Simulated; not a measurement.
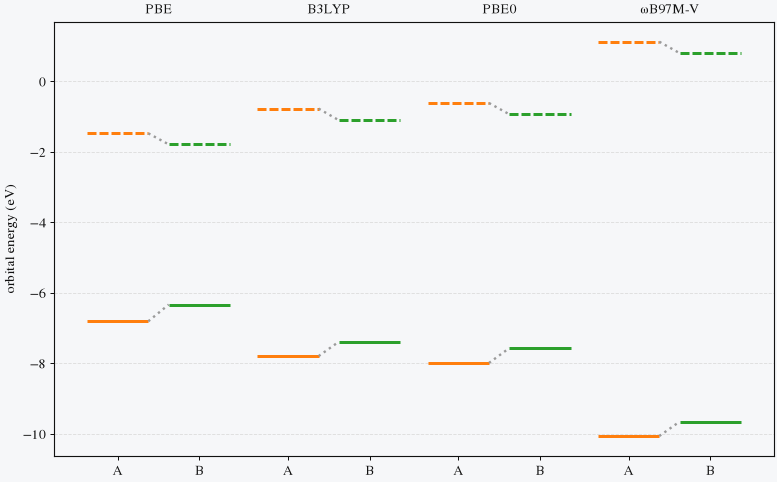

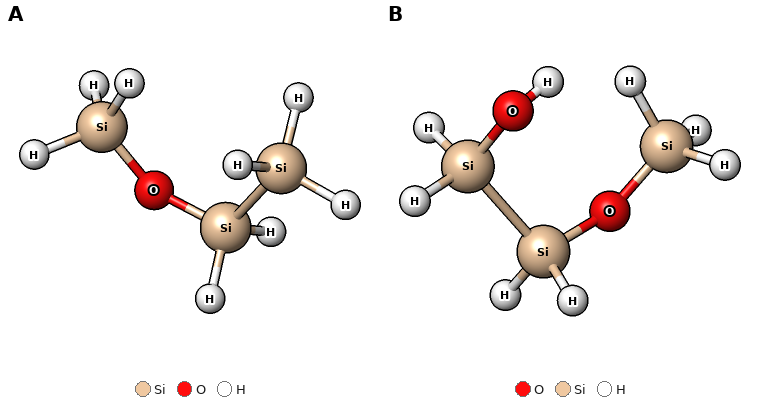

One change: A, Si₃H₈O (SMILES [SiH3]O[SiH2][SiH3]), becomes B, Si₃H₈O₂ (SMILES O[SiH2][SiH2]O[SiH3]). H on Si is replaced by OH. HOMO (solid) and LUMO (dashed) computed in def2-TZVPP at PBE0-D4/def2-TZVP geometries, both minima by their frequencies, gas phase. Empty levels above zero depend strongly on the basis.

Q: What does the change do to HOMO and LUMO?

A: PBE: the HOMO rises by 0.47 eV, the LUMO falls by 0.31 eV, and the separation goes from 5.33 to 4.55 eV. B3LYP: the HOMO rises by 0.41 eV, the LUMO falls by 0.33 eV, and the separation goes from 7.02 to 6.28 eV. PBE0: the HOMO rises by 0.42 eV, the LUMO falls by 0.32 eV, and the separation goes from 7.38 to 6.63 eV. ωB97M-V: the HOMO rises by 0.41 eV, the LUMO falls by 0.33 eV, and the separation goes from 11.19 to 10.45 eV.

Q: Do the functionals agree on the effect?

A: They agree on the direction for both levels; the HOMO shift lies between 0.41 and 0.47 eV and the LUMO shift between −0.33 and −0.31 eV, while the separations themselves differ by up to 5.9 eV between functionals.

Note: one conformer of each flexible molecule.
